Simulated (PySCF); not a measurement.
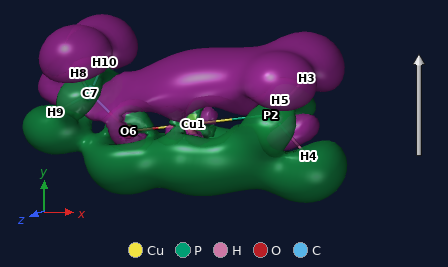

Figure. Cu(PH3)(OMe) (CH₆CuOP). Change of the electron density in a uniform field of 0.21 V/Å along +y (arrow), surfaces at ±0.0008 e/Å³ (green: gain, purple: loss).

Method: BP86/def2-SVPD; geometry: GFN2-xTB; program: PySCF. This is a single-reference result, which may miss multireference character in this system. No frequency check shows the geometry to be a minimum. GFN2-xTB bond lengths at metals and heavier atoms can be off by up to 0.1 Å and shapes distorted, which carries into these values.

Geometry (Å), atoms numbered from 1:

```
Cu1     -0.0112   -0.1703    0.0011
P2       2.1087    0.1714   -0.0004
H3       2.6889    1.0148   -0.9288
H4       3.0200   -0.8524   -0.1705
H5       2.7477    0.7315    1.0899
O6      -1.7382   -0.4441   -0.0022
C7      -2.7711    0.4738   -0.0002
H8      -2.7621    1.1109    0.9000
H9      -3.7269   -0.0680   -0.0196
H10     -2.7423    1.1397   -0.8789
```

> What dipole is induced, and what polarisability does it imply?

The induced dipole is 0.61 D (along the field); α along this axis, from the fields in both directions, is 60 bohr³ (8.8 Å³).

> Which atoms gain and lose the most charge?

Electrons gather most on H4 (Hirshfeld charge changes by −0.008 e) and leave H3 most (+0.007 e); 0.062 electrons are displaced in all.

The PySCF run behind this (10 atoms in its input) took 4 min of wall time on one thread of Intel Xeon at 2.5 GHz (Skylake/Cascade Lake). The host was shared with other jobs.
